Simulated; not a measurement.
**PbS (model cell, started as NiAs type): following an unstable mode**

Wanted: the energy along a soft mode of PbS (model cell, started as NiAs type) and the structure at the end.

Main program and level: unnamed code; DFT PBEsol, scalar-relativistic, plane waves, PAW.

The structure was built from a prototype and need not be the compound's stable phase.

### 1. Set-up

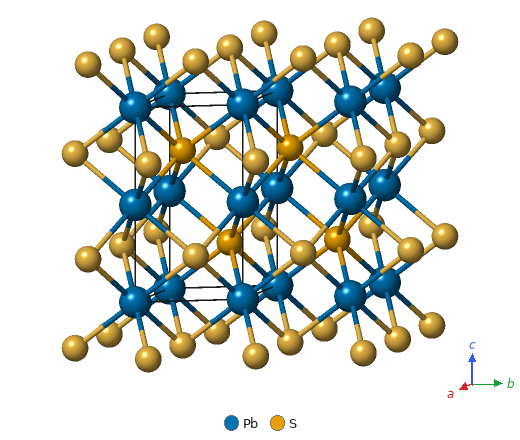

The cell as given, slightly off an axis (lead blue, sulfur orange). 1×2×1 cells are drawn. Some periodic images of atoms are drawn too.

### 2. Response at finite wavevector

The cell comes from relaxations at this level that are not shown. The mesh has a single point along some directions, so zone-edge points there are not solved. Linear response on a 2×2×1 q mesh gives force constants as far as a supercell of that size would.

Contents of input.yaml:

```yaml
crystal:
  lattice:
    - [4.0683400408, 0.0, 0.0]
    - [-2.0341700204, 3.5232858266, 0.0]
    - [0.0, 0.0, 7.2689196984]
  atoms:
    - { symbol: Pb, position: [0.0, 0.0, 0.0] }
    - { symbol: Pb, position: [0.0, 0.0, 0.5] }
    - { symbol: S, position: [0.3333333333, 0.6666666667, 0.25] }
    - { symbol: S, position: [0.6666666667, 0.3333333333, 0.75] }
kpoints:
  mp_grid: { grid: [12, 12, 6] }
hamiltonian:
  xc: pbesol
scf:
  occupations: { method: methfessel_paxton, width: 0.15 }
output:
  eigenvalues: true
phonons:
  method: dfpt
  qmesh: [2, 2, 1]
  temperatures: { t_max: 1000, t_step: 50 }
  qpath:
    path:
      - [[0.0, 0.0, 0.0], [0.5, 0.0, 0.0], [0.33333333, 0.33333333, 0.0], [0.0, 0.0, 0.0], [0.0, 0.0, 0.5], [0.5, 0.0, 0.5], [0.33333333, 0.33333333, 0.5], [0.0, 0.0, 0.5]]
      - [[0.5, 0.0, 0.5], [0.5, 0.0, 0.0]]
      - [[0.33333333, 0.33333333, 0.5], [0.33333333, 0.33333333, 0.0]]
    npoints: 10
```

Started as:

```bash
> dft run input.yaml --threads 4 --pin off --max-ram 7168MiB --backend cpu --events-out ev --progress --plain --runs-dir out
```

Numbers of over 12 decimals in the logs are rounded to 6 here.

Log:

```text
Engine: dft, x86_64-unknown-linux-gnu
Pseudopotentials: kind: paw
Pseudopotential: Pb, paw, valence charge 14, recommended cutoff 420 eV (normal), Pb.paw
Pseudopotential: S, paw, valence charge 6, recommended cutoff 420 eV (normal), S.paw
Functional definition: PBEsol
  exchange = pbesol_x
  correlation = pbesol_c
Crystal: 4 atoms, lattice volume = 104.192 Å³
Basis set: ecut = 420 eV, 2005 PW (Γ), exchange–correlation on 60×60×100 points (8 copies of the dense FFT grid, shifted against one another)
Bands: 24, of which v1, the nominal top of the filled ones, is band 20 counted from 1 (19 counted from 0)
Symmetry: 24 space group operations
k-points: 76 of 864
Non-local potential: Pb, projectors of the file, l = 0: 2, l = 1: 2, l = 2: 2, l = 3: 2
Non-local potential: S, projectors of the file, l = 0: 2, l = 1: 2, l = 2: 2
PAW form: soft (Blöchl's): semilocal exchange-correlation on the pseudo side does not see the compensation charge
PAW frozen core: Pb, regenerated for the run's functional, and the local potential with it (the file was generated under x = pbe(κ = 0.804, μ = 0.219515), c = pbe(β = 0.066725))
PAW frozen core: S, regenerated for the run's functional, and the local potential with it (the file was generated under x = pbe(κ = 0.804, μ = 0.219515), c = pbe(β = 0.066725))
PAW one-centre angular grid: Pb, 590 points (default); XC on 64 Gauss nodes
PAW one-centre angular grid: S, 110 points (default); XC on 64 Gauss nodes
Initial density: superposition of atomic densities (neutral atoms: chi_scale 0, normalization atom), corrected by the library's trained network
Initial wavefunctions: pseudopotential atomic-orbital guess
Functional: x = pbesol(κ = 0.804, μ = 0.123457), c = pbesol(β = 0.046)
SCF iter   1: F=—  HF=-25281.605932 eV  |F-HF|=—  |Δ(HF+E_count)|=         —  Δρ=4.26e-3  dr2=3.54e-2  ethr=1.77e-3  ⟨swp⟩=6.2  Hψ=8489  notcnv=0
preconditioner: auto → Kerker (q_TF=auto, 2.326 Å⁻¹)  [metal: Δε(μ)=0.013 eV  Ē_g=13.841 eV  σ=0.150 eV  W_gap=0.08  n_scr=22 (ndim 8)  ℏωp=23.0 eV  f_vac=0.000  D(μ)=0.18/eV (n_scr^D=0)]
SCF iter   2: F=—  HF=-25281.595505 eV  |F-HF|=—  |Δ(HF+E_count)|=   1.04e-2  S|Δr|=    0.00e0  Δρ=1.90e-3  dr2=6.23e-3  ethr=8.84e-5  ⟨swp⟩=1.2  Hψ=2508  notcnv=0
SCF iter   3: F=—  HF=-25281.593929 eV  |F-HF|=—  |Δ(HF+E_count)|=   1.58e-3  S|Δr|=    0.00e0  Δρ=3.73e-4  dr2=1.59e-4  ethr=1.56e-5  ⟨swp⟩=2.0  Hψ=2280  notcnv=0
SCF iter   4: F=—  HF=-25281.593932 eV  |F-HF|=—  |Δ(HF+E_count)|=   3.20e-6  S|Δr|=    0.00e0  Δρ=1.33e-4  dr2=1.96e-5  ethr=3.97e-7  ⟨swp⟩=2.4  Hψ=2559  notcnv=0
SCF iter   5: F=—  HF=-25281.593941 eV  |F-HF|=—  |Δ(HF+E_count)|=   8.84e-6  S|Δr|=    0.00e0  Δρ=2.79e-5  dr2=1.22e-6  ethr=4.89e-8  ⟨swp⟩=2.3  Hψ=2579  notcnv=0
SCF iter   6: F=—  HF=-25281.593941 eV  |F-HF|=—  |Δ(HF+E_count)|=   4.64e-7  S|Δr|=    0.00e0  Δρ=9.38e-6  dr2=1.63e-7  ethr=3.06e-9  ⟨swp⟩=2.2  Hψ=2570  notcnv=0
SCF iter   7: F=—  HF=-25281.593942 eV  |F-HF|=—  |Δ(HF+E_count)|=   9.53e-8  S|Δr|=    0.00e0  Δρ=2.45e-6  dr2=6.34e-9  ethr=4.08e-10  ⟨swp⟩=2.8  Hψ=3183  notcnv=0
SCF iter   8: F=—  HF=-25281.593942 eV  |F-HF|=—  |Δ(HF+E_count)|=   3.28e-9  S|Δr|=    0.00e0  Δρ=6.22e-7  dr2=4.07e-10  ethr=1.58e-11  ⟨swp⟩=2.3  Hψ=2647  notcnv=0
SCF iter   9: F=—  HF=-25281.593942 eV  |F-HF|=—  |Δ(HF+E_count)|=  9.09e-11  S|Δr|=    0.00e0  Δρ=1.33e-7  dr2=1.37e-11  ethr=1.02e-12  ⟨swp⟩=2.1  Hψ=3300  notcnv=0
SCF iter  10: F=-25281.593942 eV  HF=-25281.593942 eV  |F-HF|=1.09e-11  |Δ(HF+E_count)|=  1.09e-11  S|Δr|=    0.00e0  Δρ=1.55e-8  dr2=3.05e-13  ethr=1.00e-12  ⟨swp⟩=5.5  Hψ=7858  notcnv=0
SCF 1 converged in 10 iterations: F = -25281.593942 eV  dr2 = 3.05e-13
  greatest PAW one-centre occupation: 0.982 electrons in one spin orbital (limit 2), on the Pb atom at site 1 (counted from 0), in its partial waves of l = 2
phonons: the bands overlap, so this run is a metal and interpolates without the dipole-dipole term. If the crystal is really an insulator or semiconductor, its LO-TO splitting is missing
NSCF: frozen V_eff on 76 k-points
NSCF: frozen V_eff on 242 k-points
DFPT response loops at q = (0, 0, 0) (fractional): preconditioner auto → Kerker (q_TF=auto, 2.326 Å⁻¹) (partly filled bands, converged f_vac=0.000); β = 1.00, the filter's whole step (`scf.mixing.beta` (0.50) is not read by the response loops under this deck's `scf.mixing.preconditioner`; to damp them name `kerker` or `kerker_dos`, under which they read `scf.mixing.beta`, and type it under 1.00, their step now; both keys bind the ground state too); Broyden in place of MSR1
NSCF: frozen V_eff on 484 k-points
DFPT response loops at q = (0, -0.5, 0) (fractional): mixed as the last ones told, above
SCF converged after 10 iterations
Stability not checked: this state was not tested for a lower state beside it, because cold or Methfessel-Paxton smearing, or corrected tetrahedra, fill the levels in a way that the test cannot read (fill_not_monotonic; see scf.lower_state_search)
Free energy (F): -25281.593942 eV
Harris-Foulkes:  -25281.593942 eV  (|F-HF|=1.09e-11)
Internal energy: -25281.594037 eV  (E = F + TS)
E sigma→0 (E₀):  -25281.593965 eV
Entropy (-TS):   0.000095 eV (0.024 meV/atom)
Fermi energy:    8.570367 eV
--- Per-component energies (eV) ---
  E_band       = -115.577288
  E_kinetic    = 786.796584
  E_local      = -2477.500354  (includes V_loc(G=0)·N_el)
  E_nonlocal   = 761.606890
  E_hartree    = 963.305697
  E_xc         = -631.207332
  E_vxc        = -440.995237  (∫ρ·V_xc dr)
  E_paw        = -21674.653914  (= ΣΔE_a)
  E_vpaw       = -672.096655  (= ΣTr[D̂ρ^β])
  E_aug_tail   = 0.000096  (compensation charges beyond the density's cutoff)
  E_ewald      = -3010.189836
  E_core_change = 0.248132  (= ΣΔE_core)
  E_smearing   = 0.000095  (= −TS)
  E_closure    = 0.000000  (closes the sum)
  Σ components = -25281.593942   (vs F -25281.593942, Δ=0.00e0)
--- Band table (eV; the first three rows and the last of 76) ---
  k-point 0: bands = [... 16 lower, 6.3468, 6.8080, 6.8080, 8.5991, 8.8640, 11.6750, 11.6750, 12.1515]
  k-point 1: bands = [... 16 lower, 6.3785, 6.7784, 6.7784, 8.0838, 9.4321, 11.6738, 11.6738, 12.0681]
  k-point 2: bands = [... 16 lower, 6.4648, 6.6962, 6.6962, 7.4860, 10.1898, 11.6890, 11.6890, 11.8985]
  k-point 75: bands = [... 16 lower, 6.2281, 6.2281, 6.3125, 6.3125, 8.8994, 8.8994, 12.1813, 12.1813]
--- Phonons (Γ-DFPT): 4 representative perturbations + reference (Σ response iterations 12) ---
  ASR residual: 1.275e-5 → 0.000e0 eV/Å²; symmetrization residual: 2.890e-6 eV/Å²
  ASR residual per site (eV/Å²): 1.28e-5 1.28e-5 2.05e-6 2.05e-6
  Γ frequencies (cm⁻¹): -34.23 0.00 0.00 0.00 34.15 34.15 106.54 106.54 118.28 179.54 179.54 238.21
--- Phonons (arbitrary-q DFPT): 2 irreducible q on the 2×2×1 mesh ---
  q = [0.0000, 0.0000, 0.0000] (star 1, of the zone-centre solve; hermiticity 1.07e-6, symmetrization 3.95e-12): -34.23 -0.00 -0.00 0.00 34.15 34.15 106.54 106.54 118.28 179.54 179.54 238.21
  q = [0.0000, -0.5000, 0.0000] (star 3, 6 solved perturbations in 1242 linear systems a pass and spin channel, the states on 242 of 864 k-point pairs; hermiticity 1.22e-6, symmetrization 3.05e-13): -64.79 22.21 35.98 47.69 59.87 70.72 86.53 94.02 111.19 181.48 205.10 216.53
  sum rule: each row above includes the acoustic sum rule's correction from the zone centre's row sums; it moved no ω² by more than (0.13 cm⁻¹)²
  mesh force constants: q→R imaginary residual 2.52e-17; ASR residual 1.275e-5 → 0.000e0 eV/Å²; symmetrization residual 3.997e-15 eV/Å²
  interpolated dispersion: 93 rows × 12 modes
  density of states and harmonic sums: on the 18×18×9 q-mesh, interpolated from the force constants of a 2×2×1 supercell (no non-analytic term)
  largest difference from the sums on the solved wave vectors: F 2.87e-1 eV, S 4.35e-4 and C_V 1.48e-4 eV/K
  zero-point energy: 0.076164 eV/cell   skipped modes (ω ≤ 0): 16, of them read as no rigid motion or as one in doubt: 13 (3.841e-2 modes/cell left out, lowest -64.79 cm⁻¹)   left out of the sums: 3.29e-3 of the cell's modes: C_V's classical limit lies that fraction below 3 k_B per atom; for a crystal, a wire or a layer, F and S can be off by more, and a phonons.interpolated_qmesh denser along its periods is the remedy for the sampling
```

It took 71 s on 4 threads of Intel Xeon 6975P-C (Granite Rapids), shared host; peak memory 1.7 GiB; 4.4 min of CPU time.

Numbers from this step:

```
volume per atom                                               : 26.05 Å³
gap on the k-mesh                                             : 0 eV
sum-rule residual before enforcement                          : 1.28e-5 eV/Å²
point group                                                   : 6/mmm
highest optical mode at the zone centre (no LO-TO term)       : 238.2 cm⁻¹
lowest optical zone-centre mode                               : -34.23 cm⁻¹
lowest mode on the q mesh (acoustic modes at Γ apart)         : -64.79 cm⁻¹
highest frequency at a solved wavevector (no LO-TO term at Γ) : 238.2 cm⁻¹
```

Frequencies (cm⁻¹) solved at each irreducible wavevector; negative means imaginary. Frequencies by wavevector, by row:

| q in reciprocal lattice units | star | mode 1 | mode 2 | mode 3 | mode 4 | mode 10 | mode 11 | mode 12 |
| --- | --- | --- | --- | --- | --- | --- | --- | --- |
| 0 0 0 | 1 | -34.2 | 0 | 0 | 0 | 179.5 | 179.5 | 238.2 |
| 0 -0.5 0 | 3 | -64.8 | 22.2 | 36 | 47.7 | 181.5 | 205.1 | 216.5 |

Symmetry leaves 2 wavevectors to solve. The lowest mode among them, the acoustic zeros apart, lies at q = (0, -0.5, 0) and is imaginary, 64.8i cm⁻¹, so the energy falls along it.

### 3. The mode frozen in, largest atomic shift 0 Å

The mode followed lies at q = (0, -0.5, 0) with frequency 64.8i cm⁻¹, the softest among the wavevectors solved. At small amplitude the distorted cell has space group no. 62 by a symmetry search on the positions. The undistorted cell that holds it gives the zero of energy on the same k mesh.

System of this step: PbS (model cell, started as NiAs type). The structure is hexagonal, space group P6_3/mmc (No. 194). The conventional cell has a = 4.068 Å, b = 4.068 Å, c = 7.269 Å, α = 90.00°, β = 90.00°, γ = 120.00°. Pb has 6 S at 2.97 Å nearest. Nearest to S lie 6 Pb at 2.97 Å. Farther neighbours and most contacts between anions are not listed.

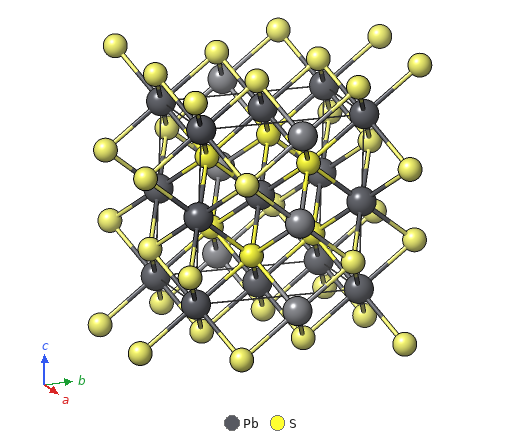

The cell of this step (lead dark grey, sulfur yellow). Some periodic images of atoms are drawn too.

Contents of input.yaml:

```yaml
crystal:
  lattice:
    - [4.0683400408, 0.0, 0.0]
    - [0.0, 7.0465716532, 0.0]
    - [0.0, 0.0, 7.2689196984]
  atoms:
    - { symbol: Pb, position: [0.0, 0.0, 0.0] }
    - { symbol: Pb, position: [0.5, 0.5, 0.0] }
    - { symbol: Pb, position: [0.0, 0.0, 0.5] }
    - { symbol: Pb, position: [0.5, 0.5, 0.5] }
    - { symbol: S, position: [0.0, 0.3333333333, 0.25] }
    - { symbol: S, position: [0.5, 0.8333333333, 0.25] }
    - { symbol: S, position: [0.5, 0.1666666667, 0.75] }
    - { symbol: S, position: [1.0, 0.6666666667, 0.75] }
kpoints:
  mp_grid: { grid: [8, 6, 4] }
hamiltonian:
  xc: pbesol
scf:
  occupations: { method: methfessel_paxton, width: 0.15 }
output:
  forces: true
  stress: true
  eigenvalues: true
```

Log:

```text
[...]
Crystal: 8 atoms, lattice volume = 208.384 Å³
Basis set: ecut = 420 eV, 4047 PW (Γ), exchange–correlation on 60×96×100 points (8 copies of the dense FFT grid, shifted against one another)
Bands: 48, of which v1, the nominal top of the filled ones, is band 40 counted from 1 (39 counted from 0)
Symmetry: 16 space group operations
[...]
k-points: 60 of 192
[...]
k-point 0: bands = [... 36 lower, 6.8072, 6.8072, 7.5327, 8.5879, 8.5988, 8.8633, 10.2894, 10.9574, ... 4 higher]
  k-point 1: bands = [... 36 lower, 6.7422, 6.7422, 6.9529, 7.7828, 9.5234, 9.7984, 10.8218, 10.8456, ... 4 higher]
  k-point 2: bands = [... 36 lower, 6.5808, 6.5808, 6.9012, 6.9012, 11.0101, 11.0101, 11.0477, 11.0477, ... 4 higher]
  k-point 59: bands = [... 36 lower, 5.7560, 5.7560, 5.7560, 5.7560, 11.0101, 11.0101, 11.0101, 11.0101, ... 4 higher]
[key lines of the parts left out:]
SCF converged after 7 iterations
Free energy (F): -50563.187732 eV
Fermi energy:    8.563112 eV
P = ⅓ Tr σ = -0.0142 GPa (-0.142 kbar)
```

The job ended after 5 s (4 threads; peak memory 0.85 GiB).

This step gave:

```yaml
pressure: -0.01421 GPa
energy_from_the_undistorted_cell: 0 meV/atom
```

The run ends at a pressure of -0.01 GPa, with forces up to 3.0e-4 eV/Å.

### 4. The mode frozen in, largest atomic shift 0.14 Å

The atoms are moved along the unstable eigenvector, the largest shift by 0.14 Å, with the cell fixed.

input.yaml, the sections that differ from step 3:

```yaml
crystal:
  lattice:
    - [4.0683400408, 0.0, 0.0]
    - [0.0, 7.0465716532, 0.0]
    - [0.0, 0.0, 7.2689196984]
  atoms:
    - { symbol: Pb, position: [0.0, 0.0008552681, -0.00031784] }
    - { symbol: Pb, position: [0.5, 0.4991447319, 0.00031784] }
    - { symbol: Pb, position: [0.0, -0.0008552681, 0.49968216] }
    - { symbol: Pb, position: [0.5, 0.5008552681, 0.50031784] }
    - { symbol: S, position: [0.0, 0.3333333333, 0.2307399165] }
    - { symbol: S, position: [0.5, 0.8333333333, 0.2692600835] }
    - { symbol: S, position: [0.5, 0.1666666667, 0.7692600835] }
    - { symbol: S, position: [1.0, 0.6666666667, 0.7307399165] }
# kpoints, hamiltonian, scf, output: as in step 3
```

Log:

```text
[...]
Crystal: 8 atoms, lattice volume = 208.384 Å³
Basis set: ecut = 420 eV, 4047 PW (Γ), exchange–correlation on 60×96×100 points (8 copies of the dense FFT grid, shifted against one another)
Bands: 48, of which v1, the nominal top of the filled ones, is band 40 counted from 1 (39 counted from 0)
Symmetry: 8 space group operations
[...]
k-points: 60 of 192
[...]
k-point 0: bands = [... 36 lower, 6.7449, 6.7575, 7.5474, 8.3934, 8.6482, 9.0221, 10.3979, 11.0510, ... 3 higher]
  k-point 1: bands = [... 36 lower, 6.5959, 6.6943, 7.0748, 7.8135, 9.3324, 9.9395, 10.8661, 10.9095, ... 3 higher]
  k-point 2: bands = [... 36 lower, 6.6366, 6.6366, 6.9367, 6.9367, 10.7034, 10.7034, 11.0197, 11.0197, ... 3 higher]
  k-point 59: bands = [... 36 lower, 5.8267, 5.8267, 5.8267, 5.8267, 10.9557, 10.9557, 10.9557, 10.9557, ... 3 higher]
[key lines of the parts left out:]
SCF converged after 6 iterations
Free energy (F): -50563.198618 eV
Fermi energy:    8.504424 eV
P = ⅓ Tr σ = 0.2626 GPa (2.626 kbar)
```

It took 5.2 s on 4 threads; peak memory 0.85 GiB.

This step gave:

- pressure: 0.2626 GPa
- gap on the k-mesh: 0.1880 eV
- energy from the undistorted cell: -1.393 meV/atom

The energy, extrapolated to zero smearing, is -1.39 meV/atom against the undistorted cell.

The run ends at a pressure of 0.26 GPa, with forces up to 0.016 eV/Å.

### 5. Energy along the mode, all amplitudes (two of the runs are shown above)

An imaginary frequency means negative curvature, so the energy should fall and then rise again as anharmonic terms take over.

This step gave:

| Quantity | Value |
| --- | --- |
| depth at the lowest point sampled | 1.393 meV/atom |
| largest atomic shift at that point | 0.14 Å |

Table of energy from the parent by largest atomic shift:

| largest atomic shift (Å) | energy from the parent (meV/atom) |
| --- | --- |
| 0.000 | 0 |
| 0.040 | -0.206 |
| 0.080 | -0.712 |
| 0.140 | -1.39 |
| 0.220 | 0.034 |
| 0.320 | 10.6 |

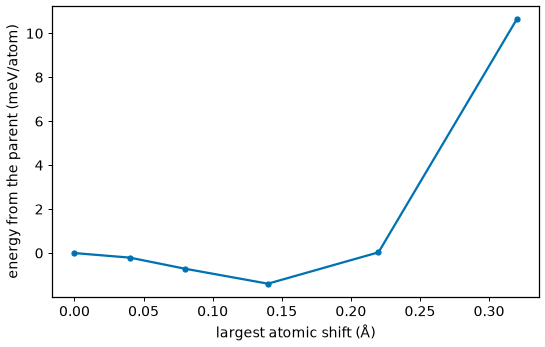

Energy from the parent against largest atomic shift.

Displacement at unit largest shift by atom:

| atom | x (Å) | y (Å) | z (Å) | size |
| --- | --- | --- | --- | --- |
| Pb1 | 0.00 | 0.04 | -0.02 | 0.05 |
| Pb2 | 0.00 | -0.04 | 0.02 | 0.05 |
| Pb3 | 0.00 | -0.04 | -0.02 | 0.05 |
| Pb4 | 0.00 | 0.04 | 0.02 | 0.05 |
| S5 | 0.00 | 0.00 | -1.00 | 1.00 |
| S6 | 0.00 | 0.00 | 1.00 | 1.00 |
| S7 | 0.00 | 0.00 | 1.00 | 1.00 |
| S8 | 0.00 | 0.00 | -1.00 | 1.00 |

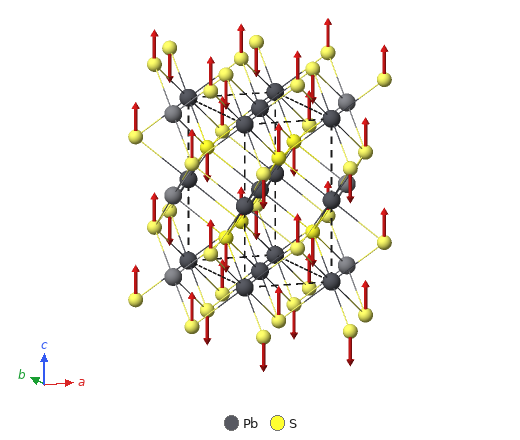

Displacement at unit largest shift as arrows, the longest 1 Å. Some periodic images of atoms are drawn too.

The lowest of the steps tried is at 0.14 Å, 1.39 meV/atom below the parent; the bottom of the well need not coincide with a step.

(Part 1 of 3 ends here.)

[Logs are printed without paths, hosts, clocks, repeated set-up lines and the standing remarks that a program may print on its own settings, such as how far it seeks lower states.]

[Hosts, paths, dates, database ids (printed as entryN), source tags and the programs' standing remarks are cut or masked in the printed files.]
